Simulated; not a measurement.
```xyz
5

C    -2.4348   -0.1551    1.8633
Al   -0.6684   -0.9519    1.7177
F     0.7485   -1.7447    1.4612
O    -3.3718    0.5072    2.1574
O    -2.2791   -1.1834    0.9821
```

Geometry: B3LYP/6-31G*.

Theory: isolated molecule in a Gaussian basis; Kohn-Sham density functional theory, functional PBE0.

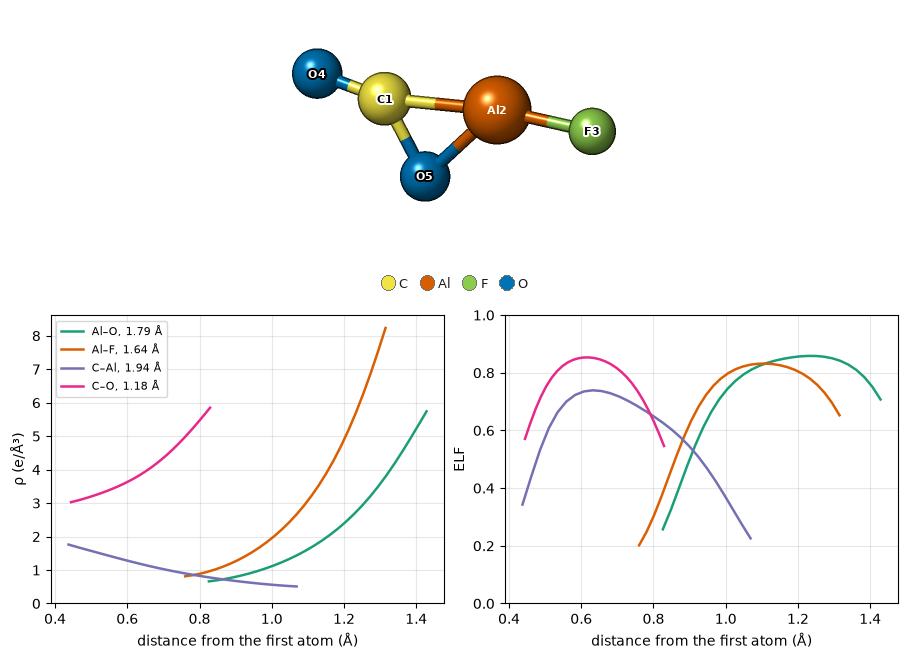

CAlFO2 (SMILES O=[C]1[O][Al]1[F]). Electron density and electron localisation function along straight lines between neighbouring atoms. The curves leave out the atomic cores. The structure is drawn too.

Q: What can be read from the curves?

A: Al–O (1.79 Å): the density is about 0.78 e/Å³ at the midpoint; the ELF peaks at about 0.85 in the valence shell of O, 0.6 Å from its nucleus, and is about 0.50 at the midpoint.
Al–F (1.64 Å): ρ at the midpoint is about 0.95 e/Å³; the ELF peaks at about 0.85 in the valence shell of F, 0.5 Å from its nucleus, and is about 0.35 at the midpoint.
C–Al (1.94 Å): ρ is about 0.59 e/Å³ halfway; the ELF peaks at about 0.75 in the valence shell of C, 0.6 Å from its nucleus, and is about 0.45 at the midpoint.
C–O (1.18 Å): ρ is about 3.6 e/Å³ halfway; the ELF peaks at about 0.85 between the atoms; a short, multiple covalent bond.

Timing: the run behind this (5 atoms in its input) took 10 s on one thread of Arm Neoverse V1. Launch command: `dft run input.yaml --threads 1 --pin off --max-ram 2610MiB --events-out events.jsonl --progress --plain --runs-dir runs`. The host was shared, and the program was a development build.
